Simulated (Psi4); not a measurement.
# triplet C2H6O at 3 levels

Wanted: a comparison of 3 runs (U-r2SCAN/cc-pVDZ, UPBE/cc-pVDZ, USVWN5/cc-pVDZ) of triplet C2H6O. 

The calculation is run with Psi4 1.11.

## 1. The structure to begin with

The species is C2H6O (9 atoms), meant as a triplet with charge 0. As SMILES of the parent species, `CCO`. The shape is that of a PBE0-D4/def2-TZVP optimisation. This is one conformer, not always the lowest. That shape belongs to the parent species and isn't relaxed for this state.

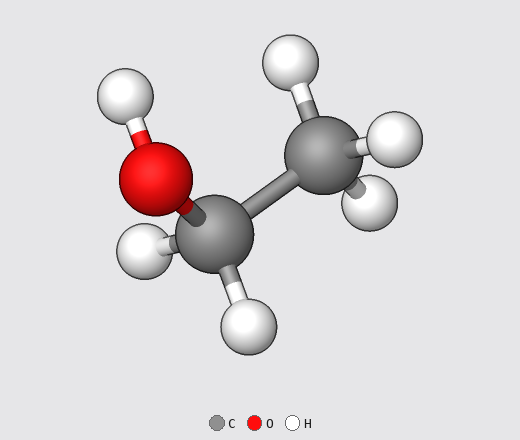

Viewed from a chosen angle; carbon grey, oxygen red, hydrogen white.

## 2. Energy and gradient at U-r2SCAN/cc-pVDZ (run 1)

Contents of calc.py:

```python
import psi4

psi4.set_memory(1600000000)
psi4.set_num_threads(1)
psi4.core.set_output_file('psi4.out', False)

m = psi4.geometry("""
0 3
C     -1.01364909     1.08016745    -0.88514772
C      0.58090181    -1.13383567    -0.02891281
O      2.27806484    -0.49397441     1.93054421
H     -2.23365628     0.53932784    -2.46212417
H      0.18443727     2.64731733    -1.49099391
H     -2.23290039     1.75385482     0.64401866
H      1.76179167    -1.80771201    -1.58264563
H     -0.63834948    -2.71667028     0.53970578
H      1.31335966     0.13152494     3.33536661
units bohr
symmetry c1
no_reorient
no_com
""")

options = {'reference': 'uks', 'puream': True, 'e_convergence': 1e-09, 'd_convergence': 1e-08, 'scf_type': 'pk', 'dft_radial_points': 99, 'dft_spherical_points': 590, 'maxiter': 200}
psi4.set_options(options)

result, w = psi4.gradient('r2scan/cc-pVDZ', molecule=m, return_wfn=True)
psi4.oeprop(w, 'DIPOLE', 'LOWDIN_CHARGES', 'WIBERG_LOWDIN_INDICES')
print('gradient / Eh bohr^-1')
print(result.np.round(6))
print(f'energy = {w.energy():.10f} Eh')
```

Run with:

```sh
python calc.py
```

psi4.out:

```text
[...]
  Running in c1 symmetry.
[...]
  Nuclear repulsion =   81.967640176324068
[...]
  Multiplicity = 3
[...]
  Nalpha       = 14
  Nbeta        = 12
[...]
    Number of basis functions: 72
[...]
   @UKS iter   1:  -154.34339016668298    1.13583e-01   1.04422e-02 ADIIS/DIIS
[...]
   @UKS iter  15:  -154.69014861971800   -1.18803e-11   9.17514e-09 DIIS
[...]
   @S^2 Observed:                2.004617408E+00
[...]
    Orbital Energies [Eh]
    ---------------------
    Alpha Occupied:
       1A    -19.112050     2A    -10.139825     3A    -10.073776
       4A     -1.111990     5A     -0.765207     6A     -0.646042
       7A     -0.548130     8A     -0.490376     9A     -0.482694
      10A     -0.411339    11A     -0.381163    12A     -0.363527
      13A     -0.343520    14A     -0.010099
    Alpha Virtual:
      15A      0.053031    16A      0.080454    17A      0.082930
      18A      0.104935    19A      0.136038    20A      0.139474
      21A      0.182759    22A      0.383605    23A      0.401481
      24A      0.428843    25A      0.443619    26A      0.495067
[...]
  @UKS Final Energy:  -154.69014861971800
   => Energetics <=
    Nuclear Repulsion Energy =             81.9676401763240676
    One-Electron Energy =                -370.1825850136092413
    Two-Electron Energy =                 155.0326318471992977
    DFT Exchange-Correlation Energy =     -21.5078356296320834
    Empirical Dispersion Energy =           0.0000000000000000
    VV10 Nonlocal Energy =                  0.0000000000000000
    Total Energy =                       -154.6901486197180020
[...]
  -Total Gradient:
     Atom            X                  Y                   Z
    ------   -----------------  -----------------  -----------------
       1        0.009704522982    -0.018563400365    -0.011573797757
       2       -0.020808202235     0.000385077951     0.032451342945
       3       -0.070464967464     0.051565492475     0.106936403248
       4        0.003540633363     0.009946358196     0.011412087758
       5       -0.003457729871    -0.002597220776     0.000313718290
       6       -0.000392708922    -0.000721451686    -0.004803504586
       7       -0.004337968871     0.003180564032     0.001480399050
       8        0.008064771753     0.003664930010    -0.020929770771
       9        0.078122829551    -0.046860331527    -0.115253638638
[...]
 Multipole Moments:
 ------------------------------------------------------------------------------------
     Multipole            Electronic (a.u.)      Nuclear  (a.u.)        Total (a.u.)
 ------------------------------------------------------------------------------------
 L = 1.  Multiply by 2.5417464519 to convert [e a0] to [Debye]
 Dipole X            :        -13.9534063           13.7827175           -0.1706889
 Dipole Y            :          3.3921722           -3.7261620           -0.3339897
 Dipole Z            :        -10.2102875            8.9433178           -1.2669696
 Magnitude           :                                                    1.3213235
[...]
```

On the terminal:

```text
gradient / Eh bohr^-1
[[ 0.009705 -0.018563 -0.011574]
 [-0.020808  0.000385  0.032451]
 [-0.070465  0.051565  0.106936]
 [ 0.003541  0.009946  0.011412]
 [-0.003458 -0.002597  0.000314]
 [-0.000393 -0.000721 -0.004804]
 [-0.004338  0.003181  0.00148 ]
 [ 0.008065  0.003665 -0.02093 ]
 [ 0.078123 -0.04686  -0.115254]]
energy = -154.6901486197 Eh
```

It took 3.6 min on 1 thread of Intel Xeon at 2.50GHz (Skylake/Cascade Lake), shared host; peak memory 1.1 GiB.

## 3. A single-point energy at UPBE/cc-pVDZ (run 2)

Contents of c2h6o.xyz:

```xyz
9
C2H6O
C     -0.536400     0.571600    -0.468400
C      0.307400    -0.600000    -0.015300
O      1.205500    -0.261400     1.021600
H     -1.182000     0.285400    -1.302900
H      0.097600     1.400900    -0.789000
H     -1.181600     0.928100     0.340800
H      0.932300    -0.956600    -0.837500
H     -0.337800    -1.437600     0.285600
H      0.695000     0.069600     1.765000
```

Contents of run.py:

```python
import psi4

psi4.set_memory(1600000000)
psi4.set_num_threads(1)
psi4.core.set_output_file('psi4.out', False)

with open('c2h6o.xyz') as f:
    atoms = ''.join(f.readlines()[2:])
mol = psi4.geometry('0 3\n' + atoms + 'symmetry c1')

options = {'basis': 'cc-pVDZ', 'reference': 'uks', 'puream': True, 'e_convergence': 1e-09, 'd_convergence': 1e-08, 'scf_type': 'pk', 'dft_radial_points': 99, 'dft_spherical_points': 590, 'maxiter': 200}
psi4.set_options(options)

E, wfn = psi4.energy('pbe', molecule=mol, return_wfn=True)
psi4.oeprop(wfn, 'QUADRUPOLE', 'MAYER_INDICES', 'DIPOLE')
print(f'pbe energy: {E:.10f} Eh')
```

Run with:

```sh
python run.py
```

psi4.out:

```text
[...]
  Running in c1 symmetry.
[...]
  Nuclear repulsion =   81.967640095839926
[...]
  Multiplicity = 3
[...]
  Nalpha       = 14
  Nbeta        = 12
[...]
    Number of basis functions: 72
[...]
   @UKS iter   1:  -154.15104778615068    2.34215e-01   1.17364e-02 ADIIS/DIIS
[...]
   @UKS iter  15:  -154.58594190082439   -3.69482e-12   5.99663e-09 DIIS
[...]
   @S^2 Observed:                2.002099643E+00
[...]
    Orbital Energies [Eh]
    ---------------------
    Alpha Occupied:
       1A    -18.895794     2A     -9.988180     3A     -9.923165
       4A     -1.045221     5A     -0.727675     6A     -0.615522
       7A     -0.522882     8A     -0.462418     9A     -0.457722
      10A     -0.389274    11A     -0.364467    12A     -0.343744
      13A     -0.329547    14A     -0.008319
    Alpha Virtual:
      15A      0.036018    16A      0.062135    17A      0.063626
      18A      0.083815    19A      0.111704    20A      0.119339
      21A      0.164638    22A      0.349753    23A      0.368393
      24A      0.394266    25A      0.407116    26A      0.459888
[...]
  @UKS Final Energy:  -154.58594190082439
   => Energetics <=
    Nuclear Repulsion Energy =             81.9676400958399256
    One-Electron Energy =                -370.2406223069033899
    Two-Electron Energy =                 155.0676191278244573
    DFT Exchange-Correlation Energy =     -21.3805788175854232
    Empirical Dispersion Energy =           0.0000000000000000
    VV10 Nonlocal Energy =                  0.0000000000000000
    Total Energy =                       -154.5859419008243947
[...]
 Multipole Moments:
 ------------------------------------------------------------------------------------
     Multipole            Electronic (a.u.)      Nuclear  (a.u.)        Total (a.u.)
 ------------------------------------------------------------------------------------
 L = 1.  Multiply by 2.5417464519 to convert [e a0] to [Debye]
 Dipole X            :          2.6985723           -2.8109399           -0.1123676
 Dipole Y            :         -1.0296149            0.7876083           -0.2420067
 Dipole Z            :          0.6918667           -1.7214091           -1.0295424
 Magnitude           :                                                    1.0635559
 L = 2.  Multiply by 1.3450342976 to convert [e a0^2] to [Debye ang]
 Quadrupole XX       :        -74.3490727           57.9492376          -16.3998351
 Quadrupole XY       :         23.5289824          -23.5441685           -0.0151861
[...]
```

On the terminal:

```text
pbe energy: -154.5859419008 Eh
```

It took 79 s on 1 thread of Intel Xeon at 2.50GHz (Skylake/Cascade Lake), shared host; peak memory 0.81 GiB.

## 4. The energy at USVWN5/cc-pVDZ (run 3)

Contents of job.in:

```
memory 1600 mb

molecule {
  0 3
  C     -0.536400     0.571600    -0.468400
  C      0.307400    -0.600000    -0.015300
  O      1.205500    -0.261400     1.021600
  H     -1.182000     0.285400    -1.302900
  H      0.097600     1.400900    -0.789000
  H     -1.181600     0.928100     0.340800
  H      0.932300    -0.956600    -0.837500
  H     -0.337800    -1.437600     0.285600
  H      0.695000     0.069600     1.765000
  symmetry c1
  no_reorient
  no_com
}

set basis cc-pVDZ
set reference uks
set puream true
set e_convergence 1e-09
set d_convergence 1e-08
set scf_type pk
set dft_radial_points 99
set dft_spherical_points 590
set maxiter 200

result, w = energy('scf', dft_functional={"name": "SVWN5", "x_functionals": {"LDA_X": {}}, "c_functionals": {"LDA_C_VWN": {}}}, return_wfn=True)
```

Run with:

```sh
psi4 -n 1 job.in job.out
```

job.out:

```text
[...]
  Running in c1 symmetry.
[...]
  Nuclear repulsion =   81.967640095839926
[...]
  Multiplicity = 3
[...]
  Nalpha       = 14
  Nbeta        = 12
[...]
    Number of basis functions: 72
[...]
   @UKS iter   1:  -152.98906191646856    3.31131e-01   1.24681e-02 ADIIS/DIIS
[...]
   @UKS iter  15:  -153.47029856282583   -3.24007e-12   3.97079e-09 DIIS
[...]
   @S^2 Observed:                2.001398087E+00
[...]
    Orbital Energies [Eh]
    ---------------------
    Alpha Occupied:
       1A    -18.737147     2A     -9.874852     3A     -9.807920
       4A     -1.034967     5A     -0.725883     6A     -0.616019
       7A     -0.525852     8A     -0.465909     9A     -0.457302
      10A     -0.390471    11A     -0.366144    12A     -0.342505
      13A     -0.329896    14A     -0.012486
    Alpha Virtual:
      15A      0.029822    16A      0.054940    17A      0.056353
      18A      0.079228    19A      0.103859    20A      0.110822
      21A      0.154315    22A      0.344571    23A      0.353110
      24A      0.382774    25A      0.397360    26A      0.453491
[...]
  @UKS Final Energy:  -153.47029856282583
   => Energetics <=
    Nuclear Repulsion Energy =             81.9676400958399256
    One-Electron Energy =                -370.2315473619308932
    Two-Electron Energy =                 155.0167814616460191
    DFT Exchange-Correlation Energy =     -20.2231727583808514
    Empirical Dispersion Energy =           0.0000000000000000
    VV10 Nonlocal Energy =                  0.0000000000000000
    Total Energy =                       -153.4702985628258318
[...]
 Multipole Moments:
 ------------------------------------------------------------------------------------
     Multipole            Electronic (a.u.)      Nuclear  (a.u.)        Total (a.u.)
 ------------------------------------------------------------------------------------
 L = 1.  Multiply by 2.5417464519 to convert [e a0] to [Debye]
 Dipole X            :        -13.8908651           13.7827175           -0.1081476
 Dipole Y            :          3.5636943           -3.7261620           -0.1624676
 Dipole Z            :         -9.8481744            8.9433179           -0.9048566
 Magnitude           :                                                    0.9256657
[...]
```

Wall time 40 s (1 thread of Intel Xeon at 2.50GHz (Skylake/Cascade Lake), shared host); peak memory 0.56 GiB.

## 5. Overview of the runs

```csv
run,level,task,energy (Eh),dipole moment (D),HOMO energy (eV),⟨S²⟩,wall time
1,U-r2SCAN/cc-pVDZ,gradient,-154.690149,3.36,-0.27,2.005,3.6 min
2,UPBE/cc-pVDZ,energy,-154.585942,2.70,-0.23,2.002,79 s
3,USVWN5/cc-pVDZ,energy,-153.470299,2.35,-0.34,2.001,40 s
```

## 6. Results

| quantity | value |
| --- | --- |
| run 3: total energy | -153.47030 Eh |
| run 3: dipole moment | 2.35 D |
| run 3: HOMO energy (highest over α and β) | -0.34 eV |
| run 3: ⟨S²⟩ | 2.001 |

What this shows: The dipole moment runs from 2.35 D (USVWN5/cc-pVDZ) to 3.36 D (U-r2SCAN/cc-pVDZ). Totals of different functionals can't be ranked against each other. All runs together took 5.6 min, the longest 3.6 min.
